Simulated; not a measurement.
# Simulated STM of 1T-MnBr2, 2 layers, AB, part 2 of 3

What would an STM show on 1T-MnBr2, 2 layers, AB at several biases?

Plane-wave DFT, r2SCAN-D4, built-in PAW (the session's first sound run).

So far. Step 2 (Relaxing the slab): The lattice constant a goes from 3.534 to 3.848 Å.

## Step 3: Band densities for the images

This step: plane-wave DFT, r2SCAN-D4, built-in PAW; Tersoff-Hamann images.

In the Tersoff-Hamann model the current follows the density of the states between the Fermi level and the bias, at the tip's place. That density is a faint tail, so the mesh is dense, empty bands are added and converged tightly, and narrow windows give the spectrum.

The cell differs from the one that the last finished run ended in (c 49.553 → 26.365 Å).

input.yaml reads:

```yaml
crystal:
  lattice:
    - [3.8478899743, 0.0, 0.0]
    - [-1.9239449871, 3.3323704687, 0.0]
    - [0.0, 0.0, 26.3645076139]
  atoms:
    - { symbol: Br, position: [0.6666666667, 0.3333333333, 0.3224031385], spin: 0.09 }
    - { symbol: Mn, position: [0.0, 0.0, 0.3798227703], spin: 4.52 }
    - { symbol: Br, position: [0.3333333333, 0.6666666667, 0.4371309956], spin: 0.09 }
    - { symbol: Br, position: [0.0, 0.0, 0.5628690044], spin: 0.09 }
    - { symbol: Mn, position: [0.3333333333, 0.6666666667, 0.6201772297], spin: 4.52 }
    - { symbol: Br, position: [0.6666666667, 0.3333333333, 0.6775968615], spin: 0.09 }
magnetization:
  spin_polarized: true
kpoints:
  mp_grid: { grid: [18, 18, 1] }
hamiltonian:
  xc: r2scan
  dispersion: d4
scf:
  occupations: { method: fermi_dirac, width: 0.05 }
  convergence: { dr2_threshold: 1.0e-09 }
  n_extra_bands: 13
efield:
  axis: 3
  dipole_correction: true
  ramp_position: 0.97
  ramp_width: 0.06
output:
  band_densities:
    - { e_range: [-0.8, 0] }
    - { e_range: [-2.0, 0] }
    - { e_range: [-3.0, 0] }
    - { e_range: [0, 0.8] }
    - { e_range: [0, 2.0] }
    - { e_range: [0, 3.0] }
    - { e_range: [-3.0, -2.8] }
    - { e_range: [-2.8, -2.6] }
    - { e_range: [-2.6, -2.4] }
    - { e_range: [-2.4, -2.2] }
    - { e_range: [-2.2, -2.0] }
    - { e_range: [-2.0, -1.8] }
    - { e_range: [-1.8, -1.6] }
    - { e_range: [-1.6, -1.4] }
    - { e_range: [-1.4, -1.2] }
    - { e_range: [-1.2, -1.0] }
    - { e_range: [-1.0, -0.8] }
    - { e_range: [-0.8, -0.6] }
    - { e_range: [-0.6, -0.4] }
    - { e_range: [-0.4, -0.2] }
    - { e_range: [-0.2, 0.0] }
    - { e_range: [0.0, 0.2] }
    - { e_range: [0.2, 0.4] }
    - { e_range: [0.4, 0.6] }
    - { e_range: [0.6, 0.8] }
    - { e_range: [0.8, 1.0] }
    - { e_range: [1.0, 1.2] }
    - { e_range: [1.2, 1.4] }
    - { e_range: [1.4, 1.6] }
    - { e_range: [1.6, 1.8] }
    - { e_range: [1.8, 2.0] }
    - { e_range: [2.0, 2.2] }
    - { e_range: [2.2, 2.4] }
    - { e_range: [2.4, 2.6] }
    - { e_range: [2.6, 2.8] }
    - { e_range: [2.8, 3.0] }
  band_residual_tolerance: 0.0001
  dos: { projected: true, e_range: [-5, 4] }
  write_potential: true
  write_density: true
  volumetric_format: npy
```

The run is started by

```
dft run input.yaml --threads 4 --pin off --max-ram 12288MiB --backend cpu --events-out ev --progress --plain --runs-dir out
```

Numbers of over 12 decimals in the logs are rounded to 6 here.

What it wrote:

```text
[...]
Crystal: 6 atoms, lattice volume = 338.061 Å³
Basis set: ecut = 500 eV, 8455 PW (Γ), exchange–correlation on 120×120×800 points (64 copies of the dense FFT grid, shifted against one another)
Bands: 42, of which v1, the nominal top of the filled ones, is band 29 counted from 1 (28 counted from 0)
Symmetry: 6 space group operations
k-points: 37 of 324 (time reversal used)
[...]
Starting moments: Σ|m| = 9.4 μB on 6 of 6 sites
[...]
SCF iter   1: F=—  HF=-18985.743615 eV  |F-HF|=—  |Δ(HF+E_count)|=         —  Δρ=2.37e-2 (↑2.37e-2 ↓1.01e-2)  dr2=8.14e-1  dr2_τ=2.16e-2  dr2_m=7.22e-1  M=10.000 μB ∫|m|=10.001 μB  β_m=1.00  ethr=1.84e-3  p=-0.000 e·Å  D=-1.03e-14 V/Å  ΔV_dip=0.00 eV  dr2_dipole=9.05e-10  V_vac-E_F(+/−)=5.48/5.48 eV  ⟨swp⟩=3.0  Hψ=24241  notcnv=0
[...]
efield: sawtooth ramp at fractional position 0.9700 (set: `efield.ramp_position`, or a place that a band, a saddle search or an elastic batch's reference lends), width 0.0600; the density the first Hamiltonian is built on has a dipole p = -0.000 e·Å; the dipole correction subtracts the counter field D = -1.03e-14 V/Å, which shifts the + side's vacuum level by +0.00 eV against the − side's; the planar-averaged density in the ramp window peaks in size at 4.1e-8 e/Å³
[...]
SCF iter   2: F=—  HF=-18985.109116 eV  |F-HF|=—  |Δ(HF+E_count)|=   6.34e-1  Δρ=8.10e-3 (↑5.64e-3 ↓8.10e-3)  dr2=4.85e-1  dr2_τ=1.42e-2  dr2_m=1.14e-2  M=10.000 μB ∫|m|=10.002 μB  β_m=1.00  ethr=1.40e-3  p=-0.000 e·Å  D=-3.99e-6 V/Å  ΔV_dip=0.00 eV  dr2_dipole=1.28e-9  V_vac-E_F(+/−)=4.95/4.95 eV  ⟨swp⟩=3.8  Hψ=7817  notcnv=0  defer=165  κ⁻¹=1.0e0(r=1)
[...]
SCF iter  24: F=-18987.327179 eV  HF=-18987.327179 eV  |F-HF|=0.00e0  |Δ(HF+E_count)|=  3.02e-10  Δρ=8.40e-8 (↑8.40e-8 ↓6.95e-8)  dr2=2.59e-11  dr2_τ=1.35e-12  dr2_m=8.25e-12  M=0.000 μB ∫|m|=9.992 μB  ethr=1.00e-12  p=0.000 e·Å  D=7.18e-7 V/Å  ΔV_dip=-0.00 eV  dr2_dipole=7.94e-13  V_vac-E_F(+/−)=5.19/5.19 eV  ⟨swp⟩=16.9  Hψ=16090  notcnv=0
SCF 1 converged in 24 iterations: F = -18987.327179 eV  dr2 = 2.59e-11
[...]
WARN: the starting moments were not kept: 1 of 6 ended reversed and 1 kept their direction, counting a site from 0.1 μB. The largest reversed, site 4 (counted from 0, in the order of the report's site_moments_mub), started with +4.52 μB and closes at -4.5e0 μB in its sphere. The net magnetisation is 0.0e0 μB in size, at most 0.1 of the 9.4 μB that the starting moments add up to as vectors. The SCF closed on another m [...]
[...]
this state was not tested for a lower state beside it, because the mixer in use, unlike msr1, does not test its closes by its own steps (another_mixer; see scf.mixing.algorithm and scf.lower_state_search)
SCF converged after 24 iterations
Magnetization: 0.0000 μB (29.0000 up, 29.0000 down)
Absolute magnetization: 9.9909 μB (∫|ρ↑−ρ↓|, with the PAW one-centre terms)
[...]
Per-site moments (μB) at R_I (Å): [(0.089303, 1.108937), (4.514809, 1.108255), (0.088423, 1.108255), (-0.088423, 1.108255), (-4.514809, 1.108255), (-0.089303, 1.108937)]
Free energy (F): -18987.327179 eV
[...]
Internal energy: -18987.327179 eV  (E = F + TS)
E sigma→0 (E₀):  -18987.327179 eV
Fermi energy:    -0.017314 eV
Dipole field:    D = -0.000000 V/Å  (p = -0.000000 e·Å, saw-weighted, corrected)
Work function:   Φ+ = 5.1930 eV   Φ− = 5.1930 eV
Levels:          The Fermi level and band energies are counted from a zero that moves with the ramp; work functions are not
[...]
--- Band table (eV; the first three rows and the last of 74) ---
  k-point 0 ↑: bands = [... 25 lower, -2.5444, -2.5444, -1.3236, -1.3236, 1.6973, 1.6973, 1.8597, 2.6915, ... 9 higher]
  k-point 1 ↑: bands = [... 25 lower, -2.6413, -2.5738, -1.4126, -1.3390, 1.6951, 1.7259, 1.8867, 2.6293, ... 9 higher]
  k-point 2 ↑: bands = [... 25 lower, -2.6521, -2.6400, -1.6307, -1.3780, 1.6693, 1.8035, 1.9631, 2.5263, ... 9 higher]
  k-point 36 ↓: bands = [... 25 lower, -3.2811, -3.2768, -1.8211, -1.8199, 1.9689, 2.1357, 2.1371, 2.7012, ... 9 higher]
--- Band densities, each state counted as filled ---
  window                                       electrons  max residual (eV)  cut levels
  e_range: [-0.8, 0]                 0.000000 + 0.000000                  -           0
  e_range: [-2, 0]                   2.000000 + 2.000000             2.0e-6           0
  e_range: [-3, 0]                   3.219136 + 3.219136             2.8e-6           0
  e_range: [0, 0.8]                  0.000000 + 0.000000                  -           0
  e_range: [0, 2]                    1.376543 + 1.376543             4.5e-5           0
  e_range: [0, 3]                    5.021605 + 5.021605             4.5e-5           0
  e_range: [-3, -2.8]                0.722222 + 0.722222             2.8e-6           0
  e_range: [-2.8, -2.6]              0.472222 + 0.472222             2.2e-6           0
  e_range: [-2.6, -2.4]              0.024691 + 0.024691             8.7e-7           0
  e_range: [-2.4, -2.2]              0.000000 + 0.000000                  -           0
  e_range: [-2.2, -2]                0.000000 + 0.000000                  -           0
  e_range: [-2, -1.8]                0.530864 + 0.530864             1.8e-6           0
  e_range: [-1.8, -1.6]              0.851852 + 0.851852             2.0e-6           0
  e_range: [-1.6, -1.4]              0.537037 + 0.537037             1.8e-6           0
  e_range: [-1.4, -1.2]              0.080247 + 0.080247             9.4e-7           0
  e_range: [-1.2, -1]                0.000000 + 0.000000                  -           0
  e_range: [-1, -0.8]                0.000000 + 0.000000                  -           0
  e_range: [-0.8, -0.6]              0.000000 + 0.000000                  -           0
  e_range: [-0.6, -0.4]              0.000000 + 0.000000                  -           0
  e_range: [-0.4, -0.2]              0.000000 + 0.000000                  -           0
  e_range: [-0.2, 0]                 0.000000 + 0.000000                  -           0
  e_range: [0, 0.2]                  0.000000 + 0.000000                  -           0
  e_range: [0.2, 0.4]                0.000000 + 0.000000                  -           0
  e_range: [0.4, 0.6]                0.000000 + 0.000000                  -           0
  e_range: [0.6, 0.8]                0.000000 + 0.000000                  -           0
  e_range: [0.8, 1]                  0.000000 + 0.000000                  -           0
  e_range: [1, 1.2]                  0.000000 + 0.000000                  -           0
  e_range: [1.2, 1.4]                0.120370 + 0.120370             3.5e-5           0
  e_range: [1.4, 1.6]                0.296296 + 0.296296             4.5e-5           0
  e_range: [1.6, 1.8]                0.450617 + 0.450617             4.5e-5           0
  e_range: [1.8, 2]                  0.509259 + 0.509259             4.1e-5           0
  e_range: [2, 2.2]                  0.679012 + 0.679012             3.7e-5           0
  e_range: [2.2, 2.4]                0.944444 + 0.944444             2.5e-5           0
  e_range: [2.4, 2.6]                0.425926 + 0.425926             4.1e-5           0
  e_range: [2.6, 2.8]                1.095679 + 1.095679             3.1e-5           0
  e_range: [2.8, 3]                  0.500000 + 0.500000             1.3e-5           0
```

Wall time 2 min (4 threads of Arm Neoverse V2, shared host); peak memory 2.3 GiB.

Numbers from this step:

- site moments: 0.08930, 4.515, 0.08842, -0.08842, -4.515, -0.08930 μB
- gap on the k-mesh: 2.619 eV
- dipole along the normal: -3.82e-7 e·Å
- decay constant at -2 V: 1.512 Å⁻¹
- decay constant at -3 V: 1.505 Å⁻¹
- decay constant at +2 V: 1.104 Å⁻¹
- decay constant at +3 V: 0.9364 Å⁻¹
- ionisation energy, upper face: 6.499 eV
- electron affinity, upper face: 3.880 eV

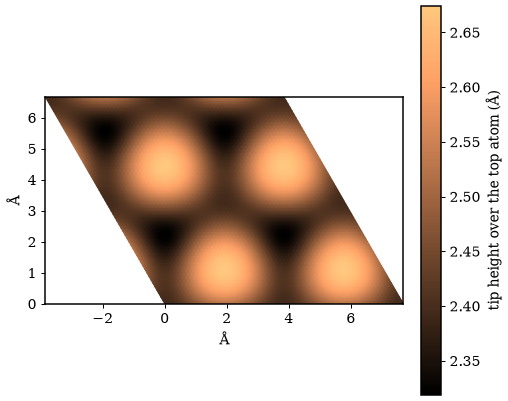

Tip height over the top atom over a1 and a2. Constant current at the density 3.025e-04 e/Å^3, sample bias +3 V. The cell is repeated, with its origin at the lower left corner.

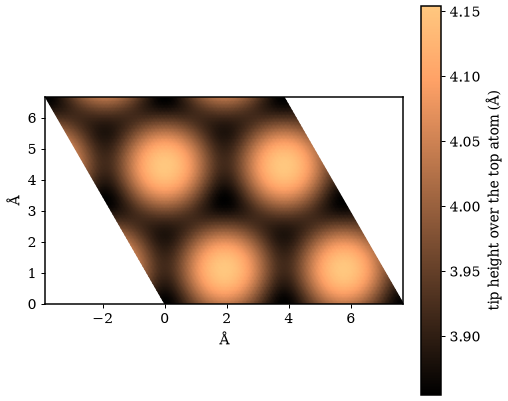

Tip height over the top atom over a1 and a2. Constant current at the density 1.427e-06 e/Å^3, sample bias -2 V. The cell is repeated, with its origin at the lower left corner.

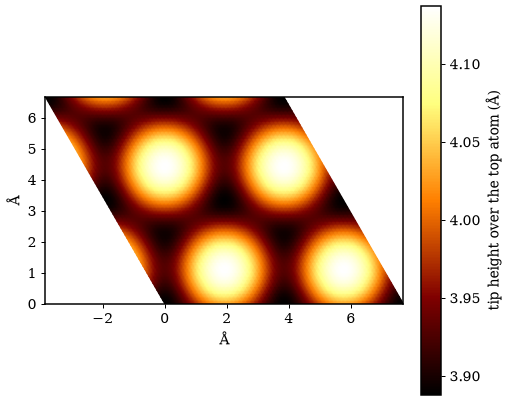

Tip height over the top atom over a1 and a2. Constant current at the density 2.504e-06 e/Å^3, sample bias -3 V. The cell is repeated, with its origin at the lower left corner.

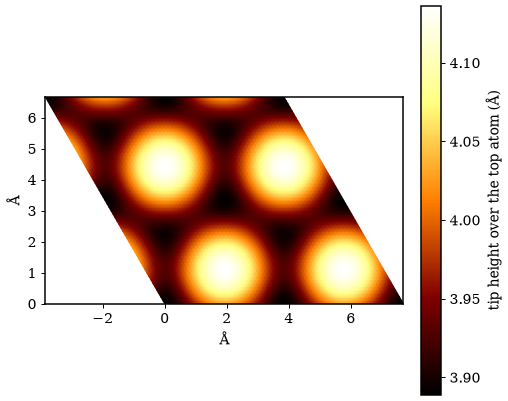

Tip height over the top atom over a1 and a2. Constant current at the density 1.895e-06 e/Å^3, sample bias -3 V, tip polarisation 0.4 along the up spin. The cell is repeated, with its origin at the lower left corner.

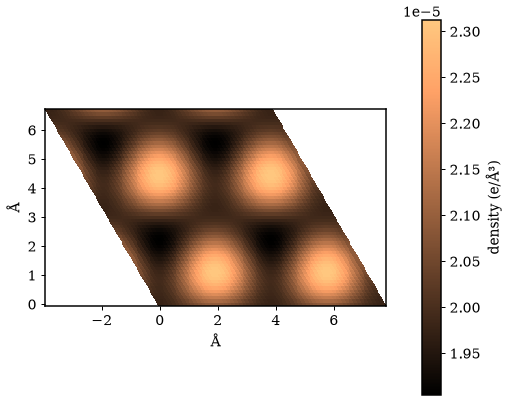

Density over a1 and a2. Constant height 4 Å over the top atom, sample bias +3 V, tip polarisation 0.4 along the up spin. The cell is repeated, with its origin at the lower left corner.

Local density of states 4 A over the top atom against energy, zero at the Fermi level of the run, which the smearing sets inside the gap; values in e/(Å³ eV):

```
energy (eV)  mean over the cell  over Br (atom 6)  over Mn (atom 5)
      -2.90              3.7e-6            5.4e-6            2.8e-6
      -2.50             5.8e-10           8.1e-19           5.7e-19
      -2.30                   0                 0                 0
      -1.90              3.0e-6            4.1e-6            2.3e-6
      -1.50              5.4e-7            9.1e-7            3.8e-7
      -1.10                   0                 0                 0
      -0.90                   0                 0                 0
      -0.50                   0                 0                 0
      -0.10                   0                 0                 0
       0.10                   0                 0                 0
       0.50                   0                 0                 0
       0.90                   0                 0                 0
       1.10                   0                 0                 0
       1.50              1.2e-6            1.7e-6            8.7e-7
       1.90              3.0e-6            3.9e-6            2.5e-6
       2.30              3.2e-6            4.3e-6            2.8e-6
       2.50              2.5e-5            2.3e-5            2.4e-5
       2.90              2.8e-5            3.2e-5            2.7e-5
```

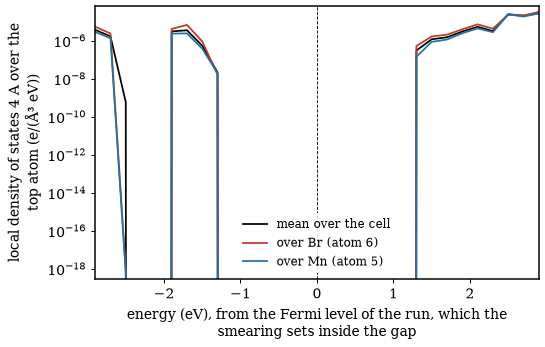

Local density of states 4 A over the top atom against energy.

Table of spin polarisation of the vacuum states at 4 A by energy, zero at the Fermi level of the run, which the smearing sets inside the gap:

```
energy (eV)  mean over the cell  over Br (atom 6)  over Mn (atom 5)
      -2.90              -0.414            -0.332            -0.468
      -2.50               0.910                 -                 -
      -2.30                   -                 -                 -
      -1.90              -0.979            -0.973            -0.982
      -1.50              -0.985            -0.986            -0.982
      -1.10                   -                 -                 -
      -0.90                   -                 -                 -
      -0.50                   -                 -                 -
      -0.10                   -                 -                 -
       0.10                   -                 -                 -
       0.50                   -                 -                 -
       0.90                   -                 -                 -
       1.10                   -                 -                 -
       1.50               0.996             0.998             0.996
       1.90               0.975             0.979             0.971
       2.30               0.992             0.992             0.991
       2.50               0.938             0.928             0.939
       2.90              -0.377            -0.191            -0.395
```

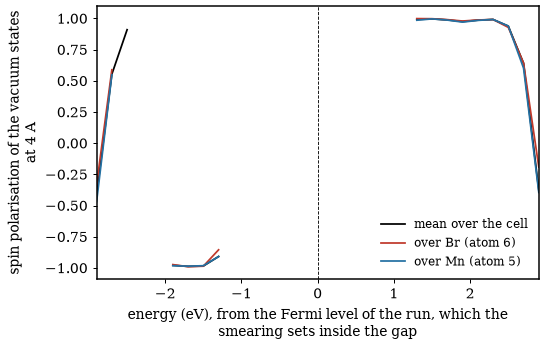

Spin polarisation of the vacuum states at 4 A, plotted against energy.

States from -2 to 0 eV. The planar mean of the window's density by height over the top atom:

```
height over the top atom (Å)  planar mean of the window's density (e/Å³)
                        1.50                                     0.00263
                        1.75                                     0.00127
                        2.00                                      6.1e-4
                        2.25                                      2.9e-4
                        2.50                                      1.4e-4
                        2.75                                      6.3e-5
                        3.00                                      3.0e-5
                        3.25                                      1.4e-5
                        3.50                                      6.5e-6
                        3.75                                      3.0e-6
                        4.00                                      1.4e-6
                        4.25                                      6.7e-7
                        4.50                                      3.2e-7
                        4.75                                      1.5e-7
                        5.00                                      7.0e-8
                        5.25                                      3.3e-8
                        5.50                                      1.6e-8
                        5.75                                      7.5e-9
                        6.00                                      3.6e-9
                        6.25                                      1.7e-9
                        6.50                                     8.1e-10
                        6.75                                     3.9e-10
```

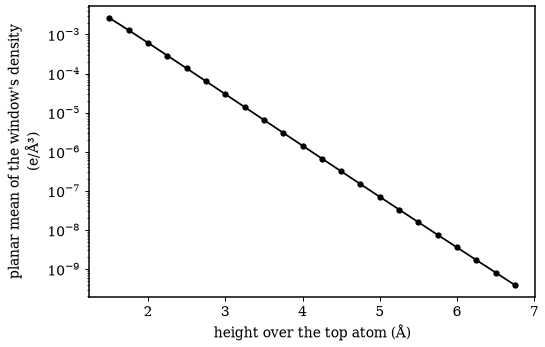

Planar mean of the window's density, plotted against height over the top atom.

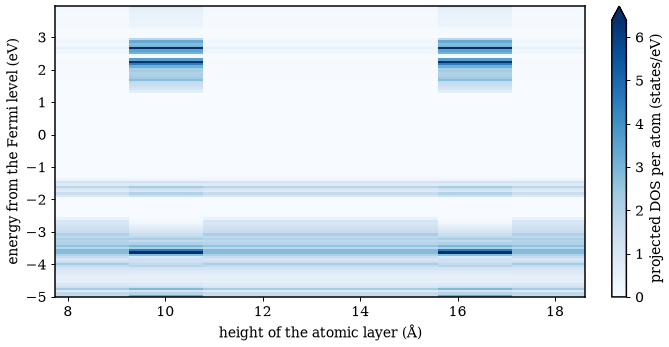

Projected DOS per atom over height of the atomic layer and energy from the Fermi level. Layers: Br Mn Br Br Mn Br from below.

Site moment by atom:

```
atom  site moment (μB)
 Br1              0.09
 Mn2              4.51
 Br3              0.09
 Br4             -0.09
 Mn5             -4.51
 Br6             -0.09
```

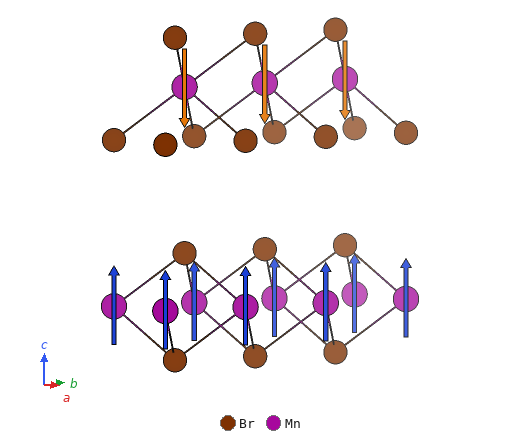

Site moment as arrows, the longest 4.51 μB. Up and down stand for the sign. Arrows give size and sign along the axis of quantisation, drawn up and down the page. The two directions have two colours. Bonds to atoms that aren't drawn are left out. 1×3×1 cells are drawn. Some periodic images of atoms are drawn too.

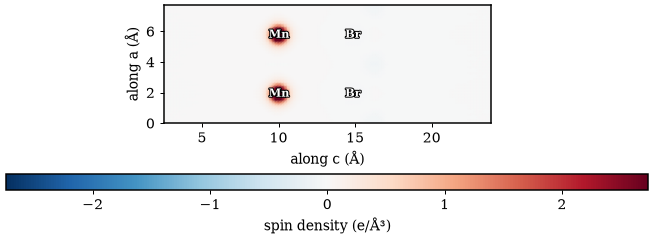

Spin density in the ca plane at fractional y = 0.000, with atoms of Mn and Br within 0.2 Å of it. The map starts off the cell's origin, so that atoms lie inside it. The far vacuum is left out of the map.

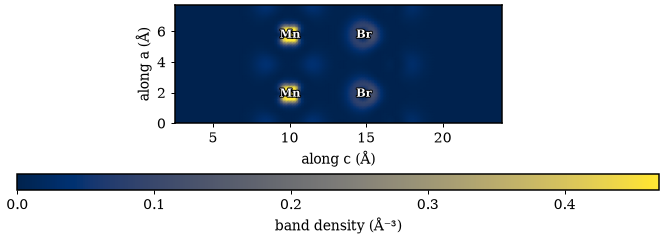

Band density in the ca plane at fractional y = 0.000, with atoms of Mn and Br within 0.2 Å of it. The map starts off the cell's origin, so that atoms lie inside it. The far vacuum is left out of the map.

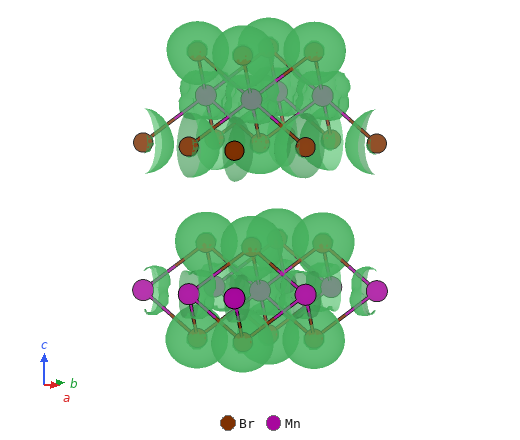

Surface of band density = 0.046 Å⁻³, which holds about 70 % of the integral of its size. 2×2×1 cells are drawn. Bonds to atoms that aren't drawn are left out.

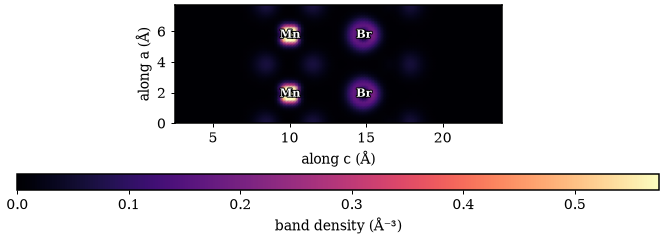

Band density in the ca plane at fractional y = 0.000, with atoms of Mn and Br within 0.2 Å of it. The map starts off the cell's origin, so that atoms lie inside it. The far vacuum is left out of the map.

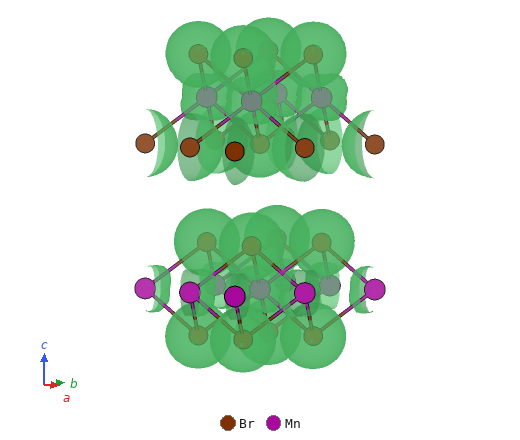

Surface of band density = 0.067 Å⁻³, which holds about 70 % of the integral of its size. 2×2×1 cells are drawn. Bonds to atoms that aren't drawn are left out.

Over the biases and setpoints the corrugation runs from 0.089 to 0.94 Å.

(Part 2 of 3 ends here.)

[Logs are printed without paths, hosts, clocks, repeated set-up lines and the standing remarks that a program may print on its own settings, such as how far it seeks lower states.]

[Hosts, paths, dates, database ids (printed as entryN), source tags and the programs' standing remarks are cut or masked in the printed files.]
